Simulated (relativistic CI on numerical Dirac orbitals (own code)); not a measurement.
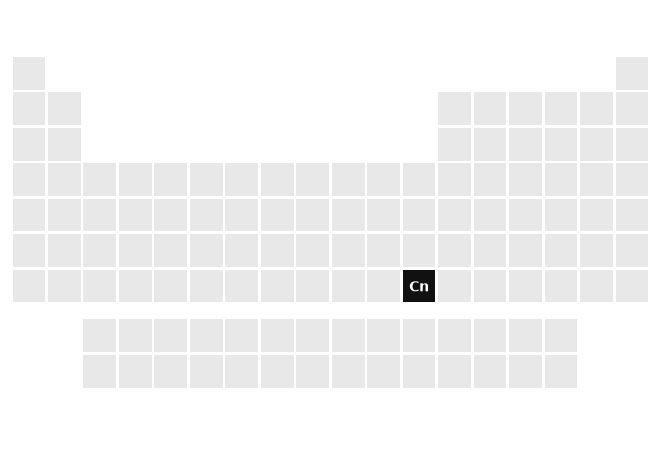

**Figure 1.** The place of copernicium in the periodic table.

Relativistic CI calculation, with input and output: Cn³⁺

System: Cn³⁺.
Method: Dirac-Coulomb-Breit CI, KLI orbitals optimised for each configuration, model QED (radiative potential, 1s self-energy scaled to tabulated hydrogen-like ionisation energies), numerical settings as typed (relativistic CI on numerical Dirac orbitals, in-house).

## What the run reported

| quantity | value |
| --- | --- |
| outcome | not converged |
| hardware | 1 CPU thread, shared host |

## What went wrong

This input holds a deliberate fault: iterations. The run did not meet its convergence test, so its last values are not results. Caveats: SCF of 1s2 2s2 2p6 3s2 3p6 3d10 4s2 4p6 4d10 4f14 5s2 5p6 5d10 5f14 6s2 6p6 6d7 7s2 did not converge.

## The input
```
atom Cn  Z=112  charge=3  electrons=109
nucleus A=285  rms_radius_fm=6.0716
hamiltonian dirac-coulomb  breit=on  qed=on  c_scale=1
orbitals kli  potential=per-configuration
slater_scale 1
correlation none
mixing on
grid step=0.0125 r_max=80.9
scf mixing=0.4 start=green max_iterations=2 tolerance=2e-08 node_fill=0.05
configurations
  [Rn] 5f14 6d7 7s2
  [Rn] 5f14 6d8 7s
  [Rn] 5f14 6d9
  [Rn] 5f14 6d8 7p
  [Rn] 5f14 6d7 7s 7p
end
```

Launched within a batch (the task file carries these settings):
```bash
python <driver script> task.json out
```

The program writes its results to a structured record and prints no log; tables and figures of this report are taken from that record.
